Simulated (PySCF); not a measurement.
# C7H11NSi (SMILES C[SiH](C)CCC#CC#N): what the fields show

The calculation's input:

```
{"job": {"kind": "nmr", "xc": "PBE0", "basis": "pcSseg-1"}, "charge": 0, "multiplicity": 1}
C     -1.410165    -1.080500    -1.726336
Si    -1.536279    -0.053054    -0.129807
C     -2.477443     1.562870    -0.457492
C      0.222076     0.375082     0.492467
C      1.023347    -0.872010     0.883967
C      2.325278    -0.514709     1.381070
C      3.404331    -0.155146     1.790486
C      4.624832     0.227411     2.254110
N      5.655844     0.553919     2.644989
H     -0.857179    -0.552780    -2.499117
H     -2.396092    -1.298951    -2.125074
H     -0.913111    -2.031633    -1.558879
H     -2.216131    -0.840906     0.915940
H     -2.557595     2.163240     0.443364
H     -1.984717     2.168195    -1.213078
H     -3.484889     1.360150    -0.806764
H      0.775781     0.920581    -0.274094
H      0.160344     1.038572     1.356600
H      0.491945    -1.432554     1.658456
H      1.144673    -1.527097     0.016899
```

Launched as:

```sh
OMP_NUM_THREADS=1 python probes_run.py task.json out
```

Geometry: GFN2-xTB.

The calculation used PBE0/pcSseg-1, SCF density, gas phase, non-relativistic in PySCF.

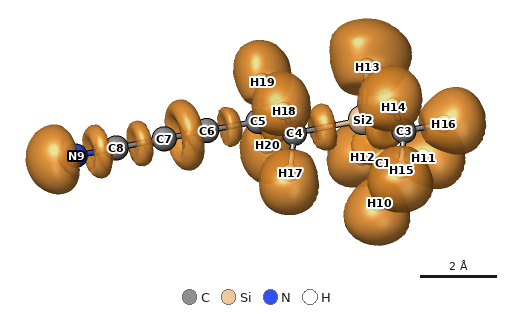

Figure 1. Isosurface of the ELF at 0.8 (orange), seen from one side. Core shells and regions of very low density are left out.

**Describe the localisation domains.**

The surface consists of four regions between bonded C–C atoms (shared pairs), one region between bonded C–N atoms (shared pairs), three regions between bonded C–Si atoms (shared pairs), eleven regions around hydrogen nuclei and one lobe on N, pointing away from the bonds (lone pairs). Along the contacts the grid gives the following. C–N (1.15 Å): the ELF peaks at about 0.85 between the atoms: a multiple bond. C–C (1.21 Å): the ELF peaks at about 0.85 between the atoms: a short, multiple covalent bond.

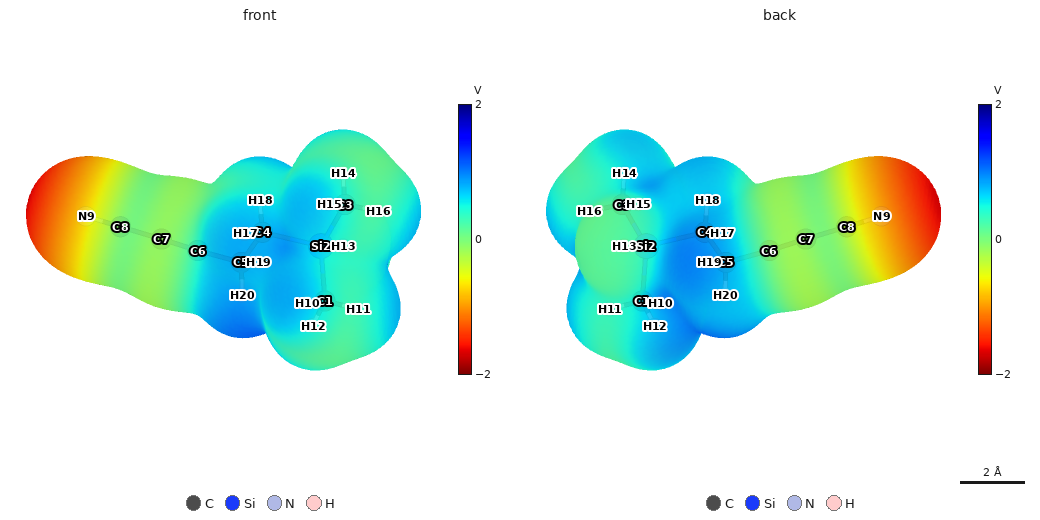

Figure 2. The electrostatic potential painted on the density surface at 0.001 e/bohr³, seen from the front and from behind; the colour scale runs from red (negative) to blue (positive).

**Which sites attract a positive test charge, and which a negative one?**

A positive charge is drawn to the negative regions and a negative charge to the positive ones. The most negative region (about −1.6 V) lies over N9, the most positive (about +1.1 V) over H12 and H20. N9 is a likely acceptor of a hydrogen bond.

**How polar is the molecule by this calculation?**

Its dipole moment is 5.84 D.

The PBE0/pcSseg-1 NMR shielding run behind this (20 atoms in its input) took 92 s of wall time on one thread of Arm Neoverse N1, with a peak memory of 1 GiB. The host was shared, so the time is rough.
